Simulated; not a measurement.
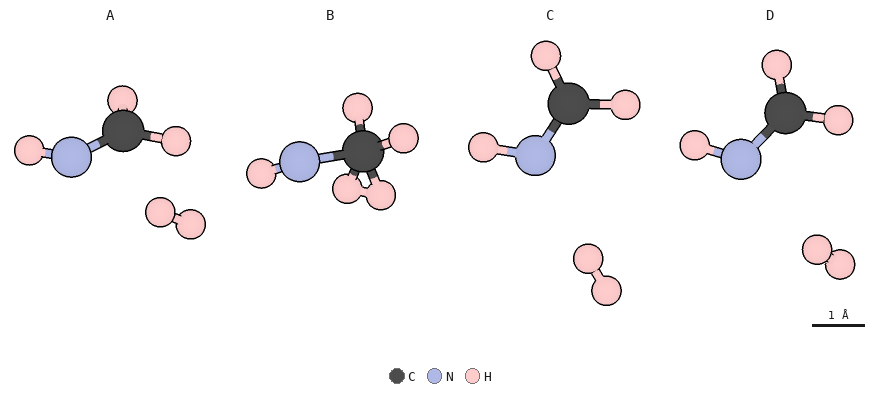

4 geometries from one relaxation of CH5N, in shuffled order. A ball-and-stick model, seen from a free direction.

The calculation used RKS PBE-D4/def2-SVP. (force threshold 0.03 eV/Å; at most 250 steps)

> Order the frames from highest to lowest energy.

B, A, D, C. They are steps 0, 7, 21, 40, at +6.012 eV, +0.308 eV, +0.057 eV relative to the last. After 33 accepted moves (40 points after the start) the energy has fallen by 6.012 eV. Largest force component: 9.7 eV/Å at the start, 0.021 eV/Å at the end. The line search rejected the trial steps at points 10, 15, 19, 25, 26, 30, 33 of the run, counted from 0. The forces were under the threshold at step 34 (counted from 0), but the run went on from there. The atom that moves furthest after the best rigid fit is an H atom (1.97 Å). By element the largest moves are H 1.97 Å, C 1.05 Å, N 0.80 Å. Near-neighbour distances that change, for instance: C–H 1.100 → 4.062 Å, C–H 1.060 → 3.331 Å, C–N 1.453 → 1.276 Å, H–H 0.675 → 0.774 Å. Bonds break: C–H (1.06 → 3.33 Å), C–H (1.10 → 4.06 Å). Bond angles that change, for instance: N–C–H 109.4° → 125.6°, N–C–H 109.4° → 118.8°, H–C–H 106.9° → 115.6°.

Cost: the run behind this (7 atoms in its input) took 23 s of wall time on 2 threads of Arm Neoverse V1. The command was `dft run in.yaml --threads 2 --pin off --events-out ev --progress --plain --max-ram 4352MiB`. The host was shared, so the time is rough. The program was a development build.
